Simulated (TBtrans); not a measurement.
# What passes: CO in line between two Bi chains

The transmission of CO in line between two Bi chains, at zero bias (PBE in SIESTA and TBtrans, DZP basis). The grey steps count the channels that the perfect lead has open at each energy, the most that could pass. The atoms stand where they were built, without relaxation. Spin–orbit coupling is left out, which changes the bands of Bi strongly. Both spins are treated alike.

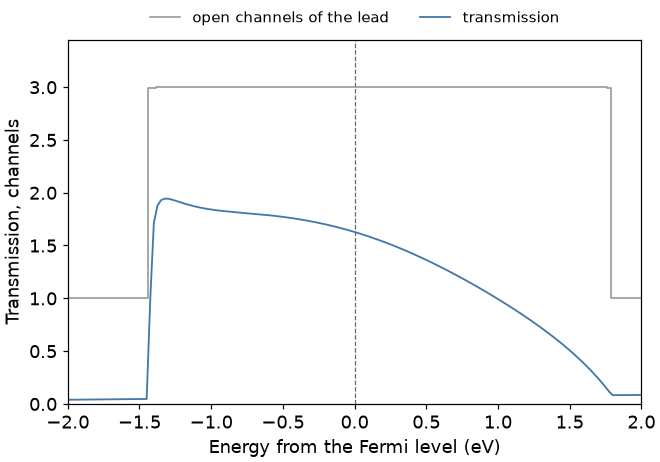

At the Fermi level the lead offers three channels for each spin, of which 1.63 get through. That makes a conductance of 1.63 G₀ (G₀ = 2e²/h). The leads are straight, evenly spaced chains, which a free chain of such atoms needn't be.

Unless a measurement is named, the values are calculated.

Measured cost: 3.7 s on 2 MPI ranks of Arm Neoverse N1, shared host (TBtrans, transmission, PBE, Bi10CO, 12 atoms, k-mesh 1×1×2, basis DZP, transverse mesh 1×1). The earlier runs whose files it reads are not counted.
